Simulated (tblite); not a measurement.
Run report: C5H6F2Se, molecular dynamics (part 1 of 3)

- system: C5H6F2Se, SMILES FC(F)C1=CCC[Se]1
- method: GFN2-xTB Langevin dynamics, gas phase (tblite 0.8.0)

It belongs to a series of runs on one base structure; here: H on C replaced by CHF2.

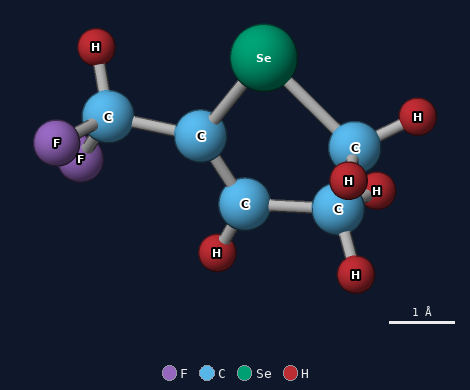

Fig. 1: The starting structure (ball-and-stick view, seen at a tilt). Bond lengths as drawn: C–C 1.33 to 1.53 Å, C–F 1.36 Å, C–H 1.08 to 1.10 Å and C–Se 1.91 to 1.98 Å.

## Input file
```
{"job": {"kind": "md", "xc": "GFN2-xTB", "basis": "xTB", "temperature": 300, "steps": 2000, "every": 50}, "charge": 0, "multiplicity": 1}
F      2.742585     0.799895    -1.001019
C      2.280097     0.215542     0.135671
F      2.814778    -1.029592     0.158945
C      0.788708     0.171433     0.145659
C      0.025373    -0.855281    -0.211113
C     -1.455222    -0.689507    -0.077478
C     -1.784442     0.799358     0.030010
Se    -0.165959     1.726159     0.702177
H      2.694012     0.780692     0.987139
H      0.435144    -1.799272    -0.532544
H     -1.784455    -1.226214     0.818179
H     -1.973131    -1.129052    -0.931771
H     -2.002400     1.231317    -0.948369
H     -2.615766     1.004049     0.702346
```

The first line tells a small driver script what to run in tblite; the rest is the geometry in Å.

Command:
```bash
OMP_NUM_THREADS=1 python <driver script> task.json out
```

## The program's output
```
t/fs     T/K      E/eV
    0.0   232.4   -717.82400
   25.0   173.5   -717.55935
   50.0   223.0   -717.54288
   75.0   131.5   -717.44534
  100.0   266.6   -717.63057
  125.0   142.9   -717.49428
  150.0   194.2   -717.48570
  175.0   206.7   -717.51509
  200.0   239.1   -717.47627
  225.0   264.5   -717.50772
  250.0   246.2   -717.38928
  275.0   321.9   -717.45263
  300.0   261.8   -717.37826
  325.0   285.1   -717.46581
  350.0   325.8   -717.26689
  375.0   302.6   -717.23918
  400.0   348.1   -717.46869
  425.0   385.0   -717.33278
  450.0   363.5   -717.33196
  475.0   357.7   -717.39084
  500.0   260.6   -717.33460
  525.0   282.9   -717.42387
  550.0   259.9   -717.35054
  575.0   250.5   -717.12755
  600.0   368.1   -717.45852
  625.0   346.7   -717.24614
  650.0   382.5   -717.21909
  675.0   410.0   -717.35730
  700.0   294.1   -717.28056
  725.0   280.1   -717.26088
  750.0   401.4   -717.34205
  775.0   217.8   -717.31968
  800.0   293.5   -717.14830
  825.0   368.4   -717.32234
  850.0   320.4   -717.38564
  875.0   275.2   -717.35101
  900.0   281.4   -717.33702
  925.0   319.4   -717.31167
  950.0   322.5   -717.26921
  975.0   331.2   -717.13465
 1000.0   415.8   -717.34482
```

## Trajectory as extended XYZ (Å, eV, eV/Å), 41 frames, from step=0 to step=40
```
14
Properties=species:S:1:pos:R:3:forces:R:3 step=0 time_fs=0.0 energy=-717.82400 temperature=232.4
F     2.7426    0.7999   -1.0010    0.0038  -0.0018  -0.0025
C     2.2801    0.2155    0.1357    0.0011  -0.0001  -0.0026
F     2.8148   -1.0296    0.1589   -0.0042   0.0055  -0.0016
C     0.7887    0.1714    0.1457    0.0029   0.0009   0.0033
C     0.0254   -0.8553   -0.2111   -0.0016  -0.0031   0.0032
C    -1.4552   -0.6895   -0.0775   -0.0019   0.0000  -0.0010
C    -1.7844    0.7994    0.0300   -0.0019   0.0005  -0.0017
Se   -0.1660    1.7262    0.7022   -0.0004   0.0014   0.0031
H     2.6940    0.7807    0.9871    0.0001   0.0010   0.0048
H     0.4351   -1.7993   -0.5325   -0.0010  -0.0052  -0.0025
H    -1.7845   -1.2262    0.8182    0.0045  -0.0002  -0.0042
H    -1.9731   -1.1291   -0.9318   -0.0015  -0.0013   0.0023
H    -2.0024    1.2313   -0.9484   -0.0016  -0.0004  -0.0012
H    -2.6158    1.0040    0.7023    0.0017   0.0029   0.0008
14
Properties=species:S:1:pos:R:3:forces:R:3 step=1 time_fs=25.0 energy=-717.55935 temperature=173.5
F     2.6727    0.7755   -1.0831   -0.5247   0.0507   0.7718
C     2.2058    0.2829    0.1228    0.8123  -1.8618  -1.4091
F     2.8271   -0.9593    0.1881   -0.3490   0.4265   0.0809
C     0.7457    0.1452    0.1827   -1.1375   0.1510  -0.2814
C    -0.0408   -0.8886   -0.1617    0.9415   0.8367   0.2825
C    -1.5212   -0.7399   -0.1073    0.0605   0.1945   0.4450
C    -1.8059    0.7941    0.0220   -0.3481  -0.5864  -0.1307
Se   -0.1816    1.7508    0.7313   -0.3606  -0.7827  -0.3913
H     2.6023    0.8410    0.9308    0.5522   0.9680   0.7960
H     0.4342   -1.8007   -0.4550   -0.0590  -0.4154  -0.1481
H    -1.9194   -1.2786    0.7704    0.1649   0.1593  -0.1614
H    -1.9426   -1.2701   -0.9953    0.0147   0.8935   0.4634
H    -1.9675    1.1749   -0.9901   -0.1305   0.2510   0.2269
H    -2.6429    1.0551    0.7002    0.3634  -0.2849  -0.5445
14
Properties=species:S:1:pos:R:3:forces:R:3 step=2 time_fs=50.0 energy=-717.54288 temperature=223.0
F     2.4902    0.7810   -1.1324    0.7292   0.1037  -0.1996
C     2.1580    0.2892    0.0754    0.8895  -0.9701   0.0235
F     2.8007   -0.9257    0.2405   -0.2815   0.2969  -0.4743
C     0.7123    0.1692    0.0989   -0.8911   0.9144   1.1734
C    -0.0478   -0.8789   -0.1268   -0.6861   0.5100  -0.2972
C    -1.5341   -0.6320   -0.0154   -0.0096  -1.4859   0.5413
C    -1.8523    0.8587    0.0926    0.5412  -0.7574  -0.6829
Se   -0.2203    1.7573    0.7380    0.1320  -0.2754  -0.4084
H     2.5699    0.8850    0.8812    0.1579   0.7230   0.1659
H     0.4226   -1.7891   -0.4294   -0.3091  -0.4997  -0.0987
H    -1.8898   -1.1737    0.8871    0.1489   0.1780  -0.2926
H    -2.0497   -1.1110   -0.8690    0.1399   0.3498   0.2866
H    -2.0557    1.1369   -0.9452   -0.1683   0.7645   0.3340
H    -2.6450    1.0624    0.7910   -0.3928   0.1483  -0.0708
14
Properties=species:S:1:pos:R:3:forces:R:3 step=3 time_fs=75.0 energy=-717.44534 temperature=131.5
F     2.5864    0.8189   -1.1918   -0.3068  -0.4145   0.9605
C     2.2100    0.3457    0.0546   -1.0257   0.3390   0.0678
F     2.7079   -0.8688    0.2244    0.8345  -1.1091  -0.3603
C     0.6974    0.2266    0.2050    0.2287   0.2738  -0.6962
C    -0.0910   -0.7867   -0.1469   -0.2717  -0.9668  -0.1787
C    -1.6111   -0.6446    0.0998    1.5586  -1.4992  -0.2392
C    -1.9156    0.8142    0.1804    0.2331   0.0312  -1.1793
Se   -0.2547    1.7357    0.7446   -0.5291   0.9928   0.2122
H     2.6828    0.9572    0.8450   -0.2069   0.3870  -0.3270
H     0.3533   -1.7384   -0.4739   -0.4790   0.4724   0.1049
H    -1.8249   -1.2411    0.9953    0.0008   0.3097   0.1741
H    -2.2391   -1.0882   -0.6860    0.5008  -0.0817  -0.0110
H    -2.2096    1.0709   -0.8726    0.2485   0.6512   1.0268
H    -2.6860    0.9752    0.8894   -0.7858   0.6141   0.4452
14
Properties=species:S:1:pos:R:3:forces:R:3 step=4 time_fs=100.0 energy=-717.63057 temperature=266.6
F     2.6004    0.7218   -1.1980   -0.1163   0.6496  -0.4658
C     2.1270    0.3544    0.0131    1.0742   0.0866  -0.0766
F     2.7411   -0.8437    0.1723   -0.2028  -0.3800   0.5301
C     0.6534    0.2705    0.0552    0.5273  -0.8915   0.5176
C    -0.0306   -0.8691   -0.0751   -0.7894   0.8090  -0.0772
C    -1.5060   -0.6931    0.1996    0.0503  -0.4427  -0.9900
C    -1.8802    0.7965    0.2642    0.2419  -0.6626   0.0636
Se   -0.2524    1.7619    0.7905   -0.0910   0.1532  -0.0760
H     2.5576    1.0552    0.7721   -0.2317  -0.2212  -0.2790
H     0.3217   -1.8374   -0.4196    0.1368   0.4728   0.1761
H    -1.7573   -1.2407    1.0969   -0.0993   0.0207   0.4404
H    -2.0434   -1.1935   -0.6219   -0.1286   0.2199   0.1832
H    -2.1542    1.1872   -0.7114   -0.1286  -0.0215  -0.1217
H    -2.6739    0.9584    0.9756   -0.2428   0.2078   0.1753
14
Properties=species:S:1:pos:R:3:forces:R:3 step=5 time_fs=125.0 energy=-717.49428 temperature=142.9
F     2.5894    0.7124   -1.2741   -0.1883  -0.3982  -0.6799
C     2.2016    0.3245   -0.0530    0.7107  -0.7335   0.8634
F     2.7454   -0.9543    0.1988   -0.2531   1.2021  -0.4779
C     0.7249    0.2385    0.1445    0.3032   0.4580   0.0819
C    -0.0027   -0.8526   -0.0155   -0.4781  -0.5678   0.5385
C    -1.4727   -0.8471    0.2989    0.8356   2.0069  -1.0374
C    -1.8469    0.6901    0.2885   -0.4652  -1.1419   1.2572
Se   -0.2357    1.7606    0.7931   -0.2706  -0.3039  -0.0210
H     2.7508    1.0372    0.5955   -0.4296  -0.2747   0.4271
H     0.4088   -1.8161   -0.2052    0.4599  -0.3578  -0.3849
H    -1.6745   -1.4046    1.1912   -0.0912   0.1646   0.7558
H    -1.9702   -1.3730   -0.4979   -0.4722  -0.0142  -0.4255
H    -2.0507    1.0732   -0.6890   -0.2847  -0.1826  -0.7038
H    -2.7300    0.8729    0.9341    0.6235   0.1431  -0.1936
14
Properties=species:S:1:pos:R:3:forces:R:3 step=6 time_fs=150.0 energy=-717.48570 temperature=194.2
F     2.5358    0.6187   -1.3146    0.0937  -0.0963   0.4789
C     2.2558    0.2834    0.0089   -0.0419   0.2947  -1.4330
F     2.7293   -0.9627    0.1595    0.7508  -0.0080   0.2609
C     0.7967    0.2283    0.1697   -0.6056   0.3580   0.6982
C     0.1206   -0.8987    0.0624   -1.1507  -1.1133  -0.7927
C    -1.3712   -0.8628    0.3552    0.7845   0.6533  -0.9862
C    -1.8270    0.6142    0.3572   -0.6803  -0.0683   1.0532
Se   -0.2655    1.7221    0.7797    0.6158  -0.0789   0.0632
H     2.7737    1.0349    0.6057    0.2197  -0.1421   0.3400
H     0.5276   -1.8718   -0.2627   -0.0553   0.7805   0.2921
H    -1.4307   -1.2953    1.3369   -0.4472  -0.0811   0.6043
H    -1.9670   -1.4803   -0.3264    0.2095   0.2006  -0.0038
H    -2.2237    1.1355   -0.5254   -0.0389  -1.0030  -0.1371
H    -2.5839    0.7015    1.1680    0.3458   0.3039  -0.4381
14
Properties=species:S:1:pos:R:3:forces:R:3 step=7 time_fs=175.0 energy=-717.51509 temperature=206.7
F     2.5519    0.5384   -1.3428   -0.3552   0.0362   0.7956
C     2.2618    0.2323   -0.0003    0.6708   2.1251  -0.7292
F     2.8580   -0.9411    0.1633    0.1468  -0.3760   0.5259
C     0.8057    0.2251    0.2487   -0.2568  -0.8133  -0.1194
C     0.1394   -0.9199    0.1465   -0.2399  -0.8167  -0.5083
C    -1.3290   -0.9436    0.4661    0.4631  -1.0634  -1.4508
C    -1.8264    0.4573    0.4853   -0.1126   1.3547   0.0259
Se   -0.2802    1.7096    0.7473    0.2361  -0.1003  -0.0455
H     2.7454    1.0657    0.6076   -0.0136  -0.9087  -0.4532
H     0.6097   -1.8623   -0.1771   -0.1890   0.6119   0.3116
H    -1.3941   -1.5613    1.3590   -0.5553   0.2400   0.2208
H    -1.8834   -1.4281   -0.3840    0.5000  -0.1462   0.8630
H    -2.2563    0.7371   -0.4924    0.0700  -0.0487   0.4275
H    -2.5125    0.7086    1.2807   -0.3644  -0.0945   0.1361
14
Properties=species:S:1:pos:R:3:forces:R:3 step=8 time_fs=200.0 energy=-717.47627 temperature=239.1
F     2.5038    0.4634   -1.3878   -0.2422   0.3526   0.3356
C     2.2830    0.2970   -0.0539   -0.2741  -0.8169   0.1475
F     2.9850   -0.8787    0.2041   -0.2443   1.1340   0.3325
C     0.8145    0.0654    0.2586   -0.1039  -0.3248  -0.3334
C     0.1448   -1.1117    0.1983    0.0153   2.8235   0.4742
C    -1.3243   -1.0504    0.5222    0.9420  -0.0250   0.0690
C    -1.8071    0.3922    0.4763    0.2203   0.3667  -0.4088
Se   -0.2395    1.6712    0.6914   -0.0967  -1.5141  -0.6119
H     2.6748    1.2044    0.5024    0.0456  -1.0381  -0.4490
H     0.6235   -2.0383    0.1405    0.5688  -0.9937  -0.3822
H    -1.3899   -1.5551    1.4985   -0.4660   0.3711  -0.0910
H    -1.8714   -1.6214   -0.2078   -0.2881  -0.3751  -0.2106
H    -2.3780    0.6315   -0.4393    0.6360  -0.0832   0.1112
H    -2.4532    0.6382    1.2757   -0.7128   0.1231   1.0169
14
Properties=species:S:1:pos:R:3:forces:R:3 step=9 time_fs=225.0 energy=-717.50772 temperature=264.5
F     2.4375    0.4401   -1.4399    0.3727  -0.0315  -0.5244
C     2.2596    0.2421   -0.1331   -0.4286  -0.2740   0.9355
F     3.0516   -0.8072    0.2624   -0.3456   0.3591  -0.3714
C     0.8086    0.0255    0.1730    0.4549  -0.0489   0.1649
C     0.1815   -1.1398    0.2421    0.4446  -0.1893  -0.9274
C    -1.2813   -1.0890    0.5331    0.8321   0.6324   1.5807
C    -1.7532    0.3987    0.4940   -0.9195  -0.5855  -0.3381
Se   -0.1976    1.5853    0.6043    0.0517  -0.1164   0.3663
H     2.5646    1.1262    0.4316    0.5626   0.2973  -0.0477
H     0.7121   -2.0535   -0.0984   -0.6349   0.5757   0.5961
H    -1.4151   -1.6029    1.5238   -0.2155   0.7010  -0.5772
H    -1.7617   -1.6740   -0.1865   -1.0791  -0.7664  -1.0831
H    -2.1874    0.6932   -0.4784    0.1712  -0.5710  -0.0050
H    -2.5888    0.5983    1.1871    0.7333   0.0175   0.2307
14
Properties=species:S:1:pos:R:3:forces:R:3 step=10 time_fs=250.0 energy=-717.38928 temperature=246.2
F     2.3922    0.2916   -1.4981    0.2293   0.1723   0.9290
C     2.3263    0.2516   -0.1158   -1.4630  -1.2644  -0.3779
F     3.0589   -0.7975    0.2861    0.6964  -0.1523  -0.0991
C     0.8857   -0.0285    0.2887    0.3492   0.4395  -1.0093
C     0.1803   -1.1431    0.1307   -0.7925   0.0707   1.2018
C    -1.3143   -1.0221    0.5329    1.0702  -1.1586   0.2969
C    -1.8052    0.4069    0.4123   -0.8076   0.0737   0.3705
Se   -0.1388    1.4930    0.5581   -0.9384   1.1835   0.4337
H     2.7022    1.1596    0.3316    0.3511   0.4770  -0.0876
H     0.6861   -2.0868    0.0321   -0.3169  -0.2097  -0.2385
H    -1.4408   -1.2897    1.6174    0.4316  -0.1150  -0.8146
H    -1.8507   -1.7885   -0.0407   -0.2150   0.4629   0.0071
H    -2.3145    0.6870   -0.5213    0.3950  -0.2640   0.0060
H    -2.5733    0.5756    1.2244    1.0107   0.2844  -0.6181
14
Properties=species:S:1:pos:R:3:forces:R:3 step=11 time_fs=275.0 energy=-717.45263 temperature=321.9
F     2.4111    0.1882   -1.5259    0.1132  -0.0284   0.4260
C     2.2808    0.1193   -0.1594    0.3131   0.1193  -0.2764
F     3.1610   -0.8442    0.2488   -0.7034   0.0292  -0.1442
C     0.8290   -0.0865    0.1690    0.6334  -0.2498   0.2294
C     0.1188   -1.2137    0.2231    0.3191   1.0087   0.3207
C    -1.3227   -1.0358    0.5521   -0.1411  -2.8724  -1.8648
C    -1.7066    0.3697    0.3814   -0.8827   0.6469  -0.1779
Se   -0.1563    1.5029    0.5391    0.4129   0.3525  -0.1050
H     2.6774    1.0653    0.2693   -0.2289  -0.1048  -0.1981
H     0.5214   -2.1718    0.0271    0.2983  -0.6127  -0.0459
H    -1.6009   -1.3991    1.5234    0.1852  -0.4169   0.5334
H    -1.8561   -1.7195   -0.2297    0.3747   0.9891   1.2688
H    -2.2196    0.4885   -0.5516    0.0175   0.5191  -0.9007
H    -2.4247    0.6178    1.1195   -0.7114   0.6202   0.9347
14
Properties=species:S:1:pos:R:3:forces:R:3 step=12 time_fs=300.0 energy=-717.37826 temperature=261.8
F     2.4327    0.1003   -1.5559   -0.4675   0.4968  -1.1461
C     2.2772    0.0662   -0.2403    0.0749   0.5863   1.3399
F     3.2052   -0.8579    0.1056   -0.3346  -0.6651   0.7614
C     0.8394   -0.1333    0.1942   -0.1998  -0.2348  -0.1303
C     0.1196   -1.2618    0.3005    0.1903   1.8568  -0.1610
C    -1.3455   -1.1256    0.5910   -0.0855   0.6243  -1.2637
C    -1.8130    0.3733    0.3727    0.9335  -1.3329  -0.7594
Se   -0.1697    1.5402    0.5507   -0.1322  -1.3253  -0.2934
H     2.6359    1.0154    0.2349   -0.0632  -0.1096  -0.4721
H     0.5624   -2.2171    0.1760    0.1669  -0.5844  -0.0912
H    -1.5250   -1.4583    1.5666   -0.3175  -0.3488   1.6581
H    -1.8721   -1.8548   -0.0728    0.0633   0.8047   0.2531
H    -2.1017    0.3838   -0.6802    0.0181   0.5110  -0.0684
H    -2.6378    0.7656    0.9542    0.1534  -0.2790   0.3730
```

Time and hardware: the tblite run behind this (14 atoms in its input) took 20 s (wall time) on one thread of Arm Neoverse N1, with a peak memory of 0.18 GiB. The host was shared with other jobs, which can slow a run.
